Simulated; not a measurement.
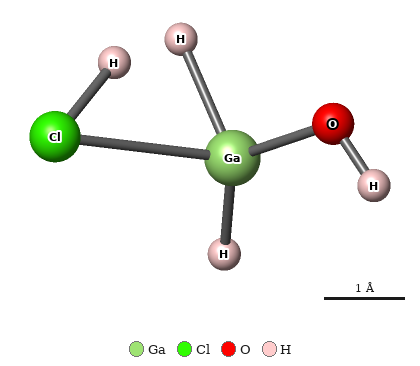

Fig. 1: The input geometry (ball-and-stick view, seen at a tilt). Sticks mark near contacts.

Molecular dynamics of GaH$_{4}$ClO (part 1 of 5)

System: GaH$_{4}$ClO.
Method: RKS PBE-D4/def2-SVP.

It belongs to a series of runs on one base structure; here: dynamics from the highest image of the converged band.

## Input file
```yaml
crystal:
  periodic: [false, false, false]
  atoms:
    - { symbol: Ga, position_ang: [-0.006533, 0.293989, -0.083826] }
    - { symbol: Cl, position_ang: [0.051351, 0.024408, 2.430365] }
    - { symbol: O, position_ang: [1.651768, -0.051242, -0.690719] }
    - { symbol: H, position_ang: [1.694028, -0.888422, -1.189039] }
    - { symbol: H, position_ang: [-1.396065, -0.198952, -0.592692] }
    - { symbol: H, position_ang: [0.090692, 1.861073, 0.583535] }
    - { symbol: H, position_ang: [0.11036, 1.288449, 1.555876] }
basis:
  gaussian: { orbitals: def2-SVP }
hamiltonian:
  xc: pbe
  dispersion: d4
md:
  timestep: 0.5
  n_steps: 200
  ensemble: nve
  temperature: 100.0
  initial_velocities: maxwell_boltzmann
  seed: 10471
```

Machine: 2 threads of Arm Neoverse N1, 24 GiB of memory available, shared host.

Run as:
```bash
dft run input.yaml --threads 2 --pin off --max-ram 3072MiB --backend cpu --events-out ev --progress --plain --runs-dir out
```

## Output
```
Engine: dft, aarch64-unknown-linux-gnu
Functional definition: PBE
  parameter kappa = 0.804
  parameter beta = 0.06672455060314922
  exchange = pbe_x(kappa = kappa, mu = beta*pi^2/3)
  correlation = pbe_c(beta = beta)
925 factors; their error is unknown
mean field evaluation 1: about -66978.2533 eV, gradient 6.5e1 eV
mean field evaluation 2: about -66892.2714 eV, gradient 1.8e2 eV
mean field evaluation 4: about -66984.9415 eV, gradient 1.7e1 eV
mean field evaluation 8: about -66985.3345 eV, gradient 1.4e-1 eV
mean field evaluation 16: about -66985.2949 eV, gradient 1.7e-4 eV
mean field -66985.29493137 eV, -2461.6641844641 hartree, gradient 3.4e-5 eV, S^2 0.000000; 0 other end points of the search recorded, 0 dependent functions left out
the calculation of the forces begins
reference -66985.29496894 eV, -2461.6641858450 hartree; 30, 30 occupied and 54, 54 virtual orbitals, 925 factors
md step     0: t =     0.00 fs  T =   100.0 K  F+E_penalty+E_count = -66985.42321217 eV  E_kin = 0.064630 eV  conserved = -66985.35858217 eV  (27 SCF iters)
these checks for a lower state are left out or cut short: starts, cluster_reference, orbital_swaps, neighbouring_geometries, increment
925 factors; their error is unknown
mean field -66985.29223288 eV, -2461.6640852965 hartree, gradient 2.5e-5 eV, S^2 0.000000; 0 other end points of the search recorded, 0 dependent functions left out
the calculation of the forces begins
reference -66985.29227042 eV, -2461.6640866760 hartree; 30, 30 occupied and 54, 54 virtual orbitals, 925 factors
md step     1: t =     0.50 fs  T =    96.0 K  F+E_penalty+E_count = -66985.42057546 eV  E_kin = 0.062035 eV  conserved = -66985.35854068 eV  (30 SCF iters)
[... from here on the SCF iterations and repeated set-up lines of each step are left out, up to the last step ...]
md step     2: t =     1.00 fs  T =    85.2 K  F+E_penalty+E_count = -66985.41344950 eV  E_kin = 0.055067 eV  conserved = -66985.35838238 eV  (29 SCF iters)
md step     3: t =     1.50 fs  T =    71.4 K  F+E_penalty+E_count = -66985.40435066 eV  E_kin = 0.046172 eV  conserved = -66985.35817850 eV  (30 SCF iters)
md step     4: t =     2.00 fs  T =    59.4 K  F+E_penalty+E_count = -66985.39644834 eV  E_kin = 0.038410 eV  conserved = -66985.35803867 eV  (30 SCF iters)
md step     5: t =     2.50 fs  T =    52.4 K  F+E_penalty+E_count = -66985.39190672 eV  E_kin = 0.033869 eV  conserved = -66985.35803761 eV  (29 SCF iters)
md step     6: t =     3.00 fs  T =    50.4 K  F+E_penalty+E_count = -66985.39076512 eV  E_kin = 0.032605 eV  conserved = -66985.35815976 eV  (29 SCF iters)
md step     7: t =     3.50 fs  T =    50.8 K  F+E_penalty+E_count = -66985.39116701 eV  E_kin = 0.032854 eV  conserved = -66985.35831338 eV  (30 SCF iters)
md step     8: t =     4.00 fs  T =    50.0 K  F+E_penalty+E_count = -66985.39072851 eV  E_kin = 0.032327 eV  conserved = -66985.35840146 eV  (30 SCF iters)
md step     9: t =     4.50 fs  T =    45.9 K  F+E_penalty+E_count = -66985.38802121 eV  E_kin = 0.029640 eV  conserved = -66985.35838144 eV  (29 SCF iters)
md step    10: t =     5.00 fs  T =    38.7 K  F+E_penalty+E_count = -66985.38326645 eV  E_kin = 0.024992 eV  conserved = -66985.35827425 eV  (29 SCF iters)
md step    11: t =     5.50 fs  T =    30.8 K  F+E_penalty+E_count = -66985.37805942 eV  E_kin = 0.019923 eV  conserved = -66985.35813644 eV  (30 SCF iters)
md step    12: t =     6.00 fs  T =    25.5 K  F+E_penalty+E_count = -66985.37451262 eV  E_kin = 0.016486 eV  conserved = -66985.35802701 eV  (30 SCF iters)
md step    13: t =     6.50 fs  T =    25.3 K  F+E_penalty+E_count = -66985.37432494 eV  E_kin = 0.016337 eV  conserved = -66985.35798758 eV  (22 SCF iters)
md step    14: t =     7.00 fs  T =    31.1 K  F+E_penalty+E_count = -66985.37811063 eV  E_kin = 0.020076 eV  conserved = -66985.35803420 eV  (31 SCF iters)
md step    15: t =     7.50 fs  T =    41.7 K  F+E_penalty+E_count = -66985.38513276 eV  E_kin = 0.026976 eV  conserved = -66985.35815680 eV  (30 SCF iters)
md step    16: t =     8.00 fs  T =    54.4 K  F+E_penalty+E_count = -66985.39346987 eV  E_kin = 0.035151 eV  conserved = -66985.35831885 eV  (29 SCF iters)
md step    17: t =     8.50 fs  T =    65.2 K  F+E_penalty+E_count = -66985.40060254 eV  E_kin = 0.042138 eV  conserved = -66985.35846424 eV  (29 SCF iters)
md step    18: t =     9.00 fs  T =    70.8 K  F+E_penalty+E_count = -66985.40431732 eV  E_kin = 0.045788 eV  conserved = -66985.35852928 eV  (27 SCF iters)
md step    19: t =     9.50 fs  T =    70.0 K  F+E_penalty+E_count = -66985.40368414 eV  E_kin = 0.045211 eV  conserved = -66985.35847361 eV  (29 SCF iters)
md step    20: t =    10.00 fs  T =    64.0 K  F+E_penalty+E_count = -66985.39964522 eV  E_kin = 0.041332 eV  conserved = -66985.35831280 eV  (29 SCF iters)
md step    21: t =    10.50 fs  T =    56.6 K  F+E_penalty+E_count = -66985.39472961 eV  E_kin = 0.036601 eV  conserved = -66985.35812813 eV  (29 SCF iters)
md step    22: t =    11.00 fs  T =    52.2 K  F+E_penalty+E_count = -66985.39178756 eV  E_kin = 0.033761 eV  conserved = -66985.35802682 eV  (29 SCF iters)
md step    23: t =    11.50 fs  T =    53.1 K  F+E_penalty+E_count = -66985.39237258 eV  E_kin = 0.034305 eV  conserved = -66985.35806743 eV  (29 SCF iters)
md step    24: t =    12.00 fs  T =    58.3 K  F+E_penalty+E_count = -66985.39586690 eV  E_kin = 0.037652 eV  conserved = -66985.35821502 eV  (30 SCF iters)
md step    25: t =    12.50 fs  T =    64.4 K  F+E_penalty+E_count = -66985.40000007 eV  E_kin = 0.041630 eV  conserved = -66985.35836991 eV  (29 SCF iters)
md step    26: t =    13.00 fs  T =    67.9 K  F+E_penalty+E_count = -66985.40234470 eV  E_kin = 0.043903 eV  conserved = -66985.35844128 eV  (30 SCF iters)
md step    27: t =    13.50 fs  T =    67.0 K  F+E_penalty+E_count = -66985.40171374 eV  E_kin = 0.043315 eV  conserved = -66985.35839911 eV  (29 SCF iters)
md step    28: t =    14.00 fs  T =    62.5 K  F+E_penalty+E_count = -66985.39866745 eV  E_kin = 0.040394 eV  conserved = -66985.35827394 eV  (30 SCF iters)
md step    29: t =    14.50 fs  T =    57.2 K  F+E_penalty+E_count = -66985.39508436 eV  E_kin = 0.036958 eV  conserved = -66985.35812598 eV  (29 SCF iters)
md step    30: t =    15.00 fs  T =    54.5 K  F+E_penalty+E_count = -66985.39324072 eV  E_kin = 0.035228 eV  conserved = -66985.35801303 eV  (30 SCF iters)
md step    31: t =    15.50 fs  T =    57.1 K  F+E_penalty+E_count = -66985.39488993 eV  E_kin = 0.036916 eV  conserved = -66985.35797439 eV  (29 SCF iters)
md step    32: t =    16.00 fs  T =    65.9 K  F+E_penalty+E_count = -66985.40063633 eV  E_kin = 0.042614 eV  conserved = -66985.35802197 eV  (30 SCF iters)
md step    33: t =    16.50 fs  T =    79.8 K  F+E_penalty+E_count = -66985.40973131 eV  E_kin = 0.051590 eV  conserved = -66985.35814151 eV  (30 SCF iters)
md step    34: t =    17.00 fs  T =    96.0 K  F+E_penalty+E_count = -66985.42030775 eV  E_kin = 0.062015 eV  conserved = -66985.35829300 eV  (30 SCF iters)
md step    35: t =    17.50 fs  T =   110.8 K  F+E_penalty+E_count = -66985.43002865 eV  E_kin = 0.071612 eV  conserved = -66985.35841702 eV  (30 SCF iters)
md step    36: t =    18.00 fs  T =   121.6 K  F+E_penalty+E_count = -66985.43702919 eV  E_kin = 0.078576 eV  conserved = -66985.35845277 eV  (30 SCF iters)
md step    37: t =    18.50 fs  T =   127.6 K  F+E_penalty+E_count = -66985.44085179 eV  E_kin = 0.082483 eV  conserved = -66985.35836894 eV  (28 SCF iters)
md step    38: t =    19.00 fs  T =   131.0 K  F+E_penalty+E_count = -66985.44288617 eV  E_kin = 0.084690 eV  conserved = -66985.35819602 eV  (29 SCF iters)
md step    39: t =    19.50 fs  T =   135.9 K  F+E_penalty+E_count = -66985.44585454 eV  E_kin = 0.087826 eV  conserved = -66985.35802807 eV  (28 SCF iters)
md step    40: t =    20.00 fs  T =   146.1 K  F+E_penalty+E_count = -66985.45236662 eV  E_kin = 0.094396 eV  conserved = -66985.35797066 eV  (28 SCF iters)
md step    41: t =    20.50 fs  T =   162.9 K  F+E_penalty+E_count = -66985.46333154 eV  E_kin = 0.105265 eV  conserved = -66985.35806639 eV  (28 SCF iters)
md step    42: t =    21.00 fs  T =   184.2 K  F+E_penalty+E_count = -66985.47732744 eV  E_kin = 0.119066 eV  conserved = -66985.35826164 eV  (28 SCF iters)
md step    43: t =    21.50 fs  T =   205.7 K  F+E_penalty+E_count = -66985.49140273 eV  E_kin = 0.132953 eV  conserved = -66985.35844999 eV  (29 SCF iters)
md step    44: t =    22.00 fs  T =   223.0 K  F+E_penalty+E_count = -66985.50268886 eV  E_kin = 0.144144 eV  conserved = -66985.35854528 eV  (29 SCF iters)
md step    45: t =    22.50 fs  T =   234.0 K  F+E_penalty+E_count = -66985.50973451 eV  E_kin = 0.151209 eV  conserved = -66985.35852502 eV  (27 SCF iters)
md step    46: t =    23.00 fs  T =   239.0 K  F+E_penalty+E_count = -66985.51291206 eV  E_kin = 0.154494 eV  conserved = -66985.35841811 eV  (27 SCF iters)
md step    47: t =    23.50 fs  T =   241.0 K  F+E_penalty+E_count = -66985.51401207 eV  E_kin = 0.155740 eV  conserved = -66985.35827191 eV  (27 SCF iters)
md step    48: t =    24.00 fs  T =   243.5 K  F+E_penalty+E_count = -66985.51549589 eV  E_kin = 0.157366 eV  conserved = -66985.35812948 eV  (27 SCF iters)
md step    49: t =    24.50 fs  T =   250.3 K  F+E_penalty+E_count = -66985.51977367 eV  E_kin = 0.161749 eV  conserved = -66985.35802449 eV  (27 SCF iters)
md step    50: t =    25.00 fs  T =   264.0 K  F+E_penalty+E_count = -66985.52862432 eV  E_kin = 0.170640 eV  conserved = -66985.35798478 eV  (27 SCF iters)
md step    51: t =    25.50 fs  T =   285.8 K  F+E_penalty+E_count = -66985.54274000 eV  E_kin = 0.184710 eV  conserved = -66985.35802984 eV  (27 SCF iters)
md step    52: t =    26.00 fs  T =   314.6 K  F+E_penalty+E_count = -66985.56144890 eV  E_kin = 0.203294 eV  conserved = -66985.35815498 eV  (29 SCF iters, 3 dispersion substeps)
md step    53: t =    26.50 fs  T =   347.4 K  F+E_penalty+E_count = -66985.58283740 eV  E_kin = 0.224522 eV  conserved = -66985.35831530 eV  (28 SCF iters, 3 dispersion substeps)
md step    54: t =    27.00 fs  T =   380.7 K  F+E_penalty+E_count = -66985.60448260 eV  E_kin = 0.246050 eV  conserved = -66985.35843307 eV  (27 SCF iters, 3 dispersion substeps)
md step    55: t =    27.50 fs  T =   411.9 K  F+E_penalty+E_count = -66985.62464117 eV  E_kin = 0.266199 eV  conserved = -66985.35844172 eV  (28 SCF iters, 3 dispersion substeps)
md step    56: t =    28.00 fs  T =   440.8 K  F+E_penalty+E_count = -66985.64322476 eV  E_kin = 0.284884 eV  conserved = -66985.35834088 eV  (28 SCF iters, 3 dispersion substeps)
md step    57: t =    28.50 fs  T =   469.7 K  F+E_penalty+E_count = -66985.66177940 eV  E_kin = 0.303572 eV  conserved = -66985.35820713 eV  (28 SCF iters, 3 dispersion substeps)
md step    58: t =    29.00 fs  T =   501.6 K  F+E_penalty+E_count = -66985.68233340 eV  E_kin = 0.324195 eV  conserved = -66985.35813889 eV  (27 SCF iters, 3 dispersion substeps)
md step    59: t =    29.50 fs  T =   538.1 K  F+E_penalty+E_count = -66985.70592911 eV  E_kin = 0.347751 eV  conserved = -66985.35817790 eV  (28 SCF iters, 3 dispersion substeps)
md step    60: t =    30.00 fs  T =   578.2 K  F+E_penalty+E_count = -66985.73197298 eV  E_kin = 0.373692 eV  conserved = -66985.35828050 eV  (28 SCF iters, 3 dispersion substeps)
md step    61: t =    30.50 fs  T =   619.6 K  F+E_penalty+E_count = -66985.75883339 eV  E_kin = 0.400468 eV  conserved = -66985.35836521 eV  (27 SCF iters, 3 dispersion substeps)
md step    62: t =    31.00 fs  T =   660.2 K  F+E_penalty+E_count = -66985.78507148 eV  E_kin = 0.426690 eV  conserved = -66985.35838138 eV  (27 SCF iters, 3 dispersion substeps)
md step    63: t =    31.50 fs  T =   699.3 K  F+E_penalty+E_count = -66985.81029542 eV  E_kin = 0.451956 eV  conserved = -66985.35833985 eV  (26 SCF iters, 3 dispersion substeps)
md step    64: t =    32.00 fs  T =   737.7 K  F+E_penalty+E_count = -66985.83508289 eV  E_kin = 0.476788 eV  conserved = -66985.35829442 eV  (26 SCF iters, 3 dispersion substeps)
md step    65: t =    32.50 fs  T =   776.5 K  F+E_penalty+E_count = -66985.86017202 eV  E_kin = 0.501874 eV  conserved = -66985.35829798 eV  (26 SCF iters, 3 dispersion substeps)
md step    66: t =    33.00 fs  T =   815.8 K  F+E_penalty+E_count = -66985.88560604 eV  E_kin = 0.527244 eV  conserved = -66985.35836205 eV  (27 SCF iters, 3 dispersion substeps)
md step    67: t =    33.50 fs  T =   854.2 K  F+E_penalty+E_count = -66985.91052593 eV  E_kin = 0.552082 eV  conserved = -66985.35844441 eV  (26 SCF iters, 3 dispersion substeps)
md step    68: t =    34.00 fs  T =   890.2 K  F+E_penalty+E_count = -66985.93381549 eV  E_kin = 0.575340 eV  conserved = -66985.35847566 eV  (27 SCF iters, 3 dispersion substeps)
md step    69: t =    34.50 fs  T =   923.3 K  F+E_penalty+E_count = -66985.95511794 eV  E_kin = 0.596697 eV  conserved = -66985.35842080 eV  (26 SCF iters, 3 dispersion substeps)
md step    70: t =    35.00 fs  T =   954.6 K  F+E_penalty+E_count = -66985.97530250 eV  E_kin = 0.616974 eV  conserved = -66985.35832839 eV  (27 SCF iters, 3 dispersion substeps)
md step    71: t =    35.50 fs  T =   986.3 K  F+E_penalty+E_count = -66985.99572636 eV  E_kin = 0.637427 eV  conserved = -66985.35829968 eV  (26 SCF iters, 3 dispersion substeps)
md step    72: t =    36.00 fs  T =  1018.8 K  F+E_penalty+E_count = -66986.01680262 eV  E_kin = 0.658425 eV  conserved = -66985.35837791 eV  (27 SCF iters, 3 dispersion substeps)
md step    73: t =    36.50 fs  T =  1050.5 K  F+E_penalty+E_count = -66986.03742312 eV  E_kin = 0.678936 eV  conserved = -66985.35848723 eV  (27 SCF iters, 3 dispersion substeps)
md step    74: t =    37.00 fs  T =  1079.3 K  F+E_penalty+E_count = -66986.05604427 eV  E_kin = 0.697528 eV  conserved = -66985.35851617 eV  (29 SCF iters, 3 dispersion substeps)
md step    75: t =    37.50 fs  T =  1104.5 K  F+E_penalty+E_count = -66986.07227266 eV  E_kin = 0.713830 eV  conserved = -66985.35844295 eV  (29 SCF iters, 3 dispersion substeps)
md step    76: t =    38.00 fs  T =  1127.8 K  F+E_penalty+E_count = -66986.08721424 eV  E_kin = 0.728872 eV  conserved = -66985.35834177 eV  (29 SCF iters, 3 dispersion substeps)
md step    77: t =    38.50 fs  T =  1151.3 K  F+E_penalty+E_count = -66986.10240793 eV  E_kin = 0.744117 eV  conserved = -66985.35829049 eV  (30 SCF iters, 3 dispersion substeps)
md step    78: t =    39.00 fs  T =  1176.4 K  F+E_penalty+E_count = -66986.11862260 eV  E_kin = 0.760323 eV  conserved = -66985.35829997 eV  (28 SCF iters, 3 dispersion substeps)
md step    79: t =    39.50 fs  T =  1202.7 K  F+E_penalty+E_count = -66986.13562573 eV  E_kin = 0.777294 eV  conserved = -66985.35833212 eV  (28 SCF iters, 3 dispersion substeps)
md step    80: t =    40.00 fs  T =  1229.2 K  F+E_penalty+E_count = -66986.15280471 eV  E_kin = 0.794444 eV  conserved = -66985.35836087 eV  (28 SCF iters, 3 dispersion substeps)
md step    81: t =    40.50 fs  T =  1255.3 K  F+E_penalty+E_count = -66986.16966959 eV  E_kin = 0.811269 eV  conserved = -66985.35840054 eV  (28 SCF iters, 3 dispersion substeps)
md step    82: t =    41.00 fs  T =  1279.9 K  F+E_penalty+E_count = -66986.18565312 eV  E_kin = 0.827180 eV  conserved = -66985.35847313 eV  (27 SCF iters, 3 dispersion substeps)
md step    83: t =    41.50 fs  T =  1301.5 K  F+E_penalty+E_count = -66986.19972028 eV  E_kin = 0.841166 eV  conserved = -66985.35855461 eV  (27 SCF iters, 3 dispersion substeps)
md step    84: t =    42.00 fs  T =  1318.5 K  F+E_penalty+E_count = -66986.21073091 eV  E_kin = 0.852164 eV  conserved = -66985.35856670 eV  (27 SCF iters, 3 dispersion substeps)
md step    85: t =    42.50 fs  T =  1331.0 K  F+E_penalty+E_count = -66986.21865993 eV  E_kin = 0.860220 eV  conserved = -66985.35843978 eV  (27 SCF iters, 3 dispersion substeps)
md step    86: t =    43.00 fs  T =  1342.0 K  F+E_penalty+E_count = -66986.22557490 eV  E_kin = 0.867360 eV  conserved = -66985.35821530 eV  (28 SCF iters, 3 dispersion substeps)
md step    87: t =    43.50 fs  T =  1356.7 K  F+E_penalty+E_count = -66986.23488483 eV  E_kin = 0.876810 eV  conserved = -66985.35807463 eV  (29 SCF iters, 3 dispersion substeps)
md step    88: t =    44.00 fs  T =  1377.8 K  F+E_penalty+E_count = -66986.24863674 eV  E_kin = 0.890449 eV  conserved = -66985.35818756 eV  (28 SCF iters, 3 dispersion substeps)
md step    89: t =    44.50 fs  T =  1402.7 K  F+E_penalty+E_count = -66986.26509816 eV  E_kin = 0.906589 eV  conserved = -66985.35850915 eV  (28 SCF iters, 3 dispersion substeps)
md step    90: t =    45.00 fs  T =  1424.6 K  F+E_penalty+E_count = -66986.27947916 eV  E_kin = 0.920693 eV  conserved = -66985.35878662 eV  (28 SCF iters, 3 dispersion substeps)
md step    91: t =    45.50 fs  T =  1437.2 K  F+E_penalty+E_count = -66986.28763661 eV  E_kin = 0.928839 eV  conserved = -66985.35879762 eV  (28 SCF iters, 3 dispersion substeps)
md step    92: t =    46.00 fs  T =  1440.2 K  F+E_penalty+E_count = -66986.28936259 eV  E_kin = 0.930818 eV  conserved = -66985.35854443 eV  (28 SCF iters, 3 dispersion substeps)
md step    93: t =    46.50 fs  T =  1439.3 K  F+E_penalty+E_count = -66986.28843157 eV  E_kin = 0.930215 eV  conserved = -66985.35821653 eV  (28 SCF iters, 3 dispersion substeps)
md step    94: t =    47.00 fs  T =  1441.7 K  F+E_penalty+E_count = -66986.28979785 eV  E_kin = 0.931779 eV  conserved = -66985.35801929 eV  (28 SCF iters, 3 dispersion substeps)
md step    95: t =    47.50 fs  T =  1452.0 K  F+E_penalty+E_count = -66986.29645988 eV  E_kin = 0.938422 eV  conserved = -66985.35803761 eV  (29 SCF iters, 3 dispersion substeps)
md step    96: t =    48.00 fs  T =  1469.8 K  F+E_penalty+E_count = -66986.30813093 eV  E_kin = 0.949904 eV  conserved = -66985.35822670 eV  (28 SCF iters, 3 dispersion substeps)
md step    97: t =    48.50 fs  T =  1490.7 K  F+E_penalty+E_count = -66986.32191044 eV  E_kin = 0.963421 eV  conserved = -66985.35848898 eV  (28 SCF iters, 3 dispersion substeps)
md step    98: t =    49.00 fs  T =  1508.6 K  F+E_penalty+E_count = -66986.33376358 eV  E_kin = 0.975032 eV  conserved = -66985.35873165 eV  (27 SCF iters, 3 dispersion substeps)
md step    99: t =    49.50 fs  T =  1518.0 K  F+E_penalty+E_count = -66986.33995669 eV  E_kin = 0.981090 eV  conserved = -66985.35886693 eV  (27 SCF iters, 3 dispersion substeps)
md step   100: t =    50.00 fs  T =  1515.8 K  F+E_penalty+E_count = -66986.33848411 eV  E_kin = 0.979676 eV  conserved = -66985.35880838 eV  (27 SCF iters, 3 dispersion substeps)
md step   101: t =    50.50 fs  T =  1503.8 K  F+E_penalty+E_count = -66986.33042730 eV  E_kin = 0.971903 eV  conserved = -66985.35852459 eV  (27 SCF iters, 3 dispersion substeps)
md step   102: t =    51.00 fs  T =  1488.7 K  F+E_penalty+E_count = -66986.32031050 eV  E_kin = 0.962178 eV  conserved = -66985.35813208 eV  (26 SCF iters, 3 dispersion substeps)
md step   103: t =    51.50 fs  T =  1479.6 K  F+E_penalty+E_count = -66986.31417225 eV  E_kin = 0.956280 eV  conserved = -66985.35789237 eV  (27 SCF iters, 3 dispersion substeps)
md step   104: t =    52.00 fs  T =  1481.6 K  F+E_penalty+E_count = -66986.31559457 eV  E_kin = 0.957575 eV  conserved = -66985.35801955 eV  (27 SCF iters, 3 dispersion substeps)
md step   105: t =    52.50 fs  T =  1491.8 K  F+E_penalty+E_count = -66986.32259684 eV  E_kin = 0.964143 eV  conserved = -66985.35845351 eV  (27 SCF iters, 3 dispersion substeps)
md step   106: t =    53.00 fs  T =  1500.3 K  F+E_penalty+E_count = -66986.32856363 eV  E_kin = 0.969671 eV  conserved = -66985.35889276 eV  (27 SCF iters, 3 dispersion substeps)
md step   107: t =    53.50 fs  T =  1497.2 K  F+E_penalty+E_count = -66986.32672343 eV  E_kin = 0.967667 eV  conserved = -66985.35905594 eV  (27 SCF iters, 3 dispersion substeps)
md step   108: t =    54.00 fs  T =  1478.6 K  F+E_penalty+E_count = -66986.31445619 eV  E_kin = 0.955589 eV  conserved = -66985.35886695 eV  (27 SCF iters, 3 dispersion substeps)
md step   109: t =    54.50 fs  T =  1448.4 K  F+E_penalty+E_count = -66986.29454699 eV  E_kin = 0.936092 eV  conserved = -66985.35845464 eV  (27 SCF iters, 3 dispersion substeps)
md step   110: t =    55.00 fs  T =  1416.1 K  F+E_penalty+E_count = -66986.27325632 eV  E_kin = 0.915211 eV  conserved = -66985.35804524 eV  (27 SCF iters, 3 dispersion substeps)
```

Cost: the PBE-D4/def2-SVP dynamics run behind this (7 atoms in its input) took 5.7 min of wall time on 2 threads of Arm Neoverse N1. The machine was shared with other jobs. The program was a development build.
